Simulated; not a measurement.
## Run report: KCl, Wannier-function calculation

System: KCl (Pm-3m, 2 atoms in the cell).
Method: DFT, PBE, plane waves, PAW.

The structure was built on a prototype by a generator. The geometry comes from this level: r2SCAN.

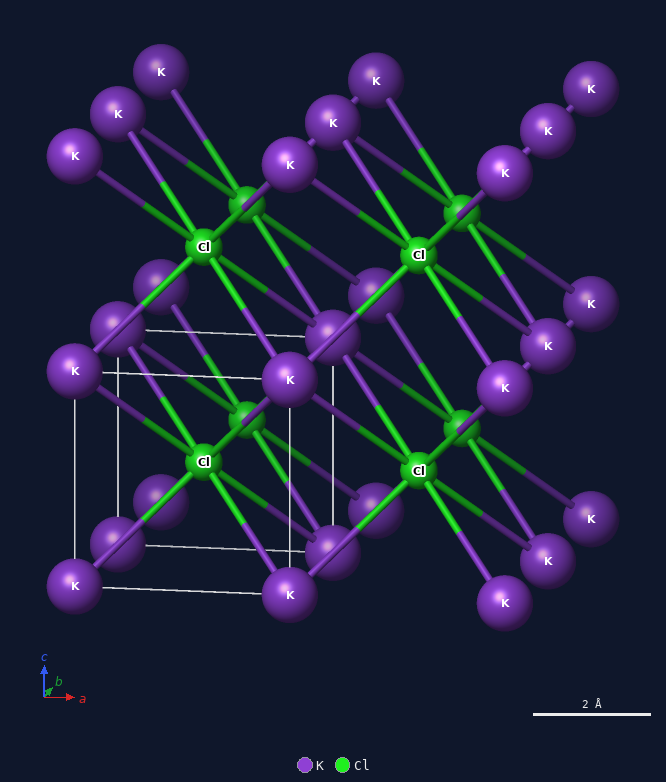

**Figure 1.** The structure as given in the input (ball-and-stick view of the cell of the calculation, repeated 2 × 2 × 2, seen slightly off an axis). An atom can appear more than once, as a periodic image.

**Input file**
```yaml
crystal:
  lattice:
    - [3.7711682885, 0.0, 0.0]
    - [0.0, 3.7711682885, 0.0]
    - [0.0, 0.0, 3.7711682885]
  atoms:
    - { symbol: K, position: [0.0, 0.0, 0.0] }
    - { symbol: Cl, position: [0.5, 0.5, 0.5] }
kpoints:
  mp_grid: { grid: [6, 6, 6] }
  band_path:
    path:
      - [[0.0, 0.0, 0.0], [-5.002278969392e-102, 0.5, 2.173441216971e-68], [0.5, 0.5, -1.021396976766e-34], [0.0, 0.0, 0.0], [0.5, 0.5, 0.5], [-5.002278969392e-102, 0.5, 2.173441216971e-68]]
      - [[0.5, 0.5, 0.5], [0.5, 0.5, -1.021396976766e-34]]
    npoints: 10
hamiltonian:
  xc: pbe
scf:
  occupations: { method: fixed }
  n_extra_bands: 6
output:
  forces: false
  stress: false
  eigenvalues: true
  wannier:
    kmesh: [4, 4, 4]
    projections: [{ species: Si, l: p }]
    minimise: true
    write_hr: true
    conv_tol: 1.0e-08
    max_iter: 1000
    disentanglement: { window: [-7.43, 19.6], frozen_window: [-4.43, 8.4] }
```

Run as:
```bash
dft run input.yaml --threads 4 --pin off --max-ram 3686MiB --backend cpu --events-out ev --progress --plain --runs-dir out
```

**What the program printed**
```
Error: inconsistent input (output.wannier.projections[].species, crystal.atoms): output.wannier: Si is not a species of this cell
```

**Outcome**

```csv
quantity,value
outcome,refused by the program
space group (tolerance 0.01 Å),Pm-3m (221)
hardware,"4 threads of Arm Neoverse V1, 24 GiB of memory available, shared host"
```

**What went wrong**

Some settings of this run were drawn to be unusual or wrong. The program refused the input: “inconsistent input (output.wannier.projections[].species, crystal.atoms): output.wannier: Si is not a species of this cell”

Run time: the run behind this (2 atoms in its input) lasted 0.05 s of wall time on 4 threads of Arm Neoverse V1. The machine was shared, and the program was a development build.
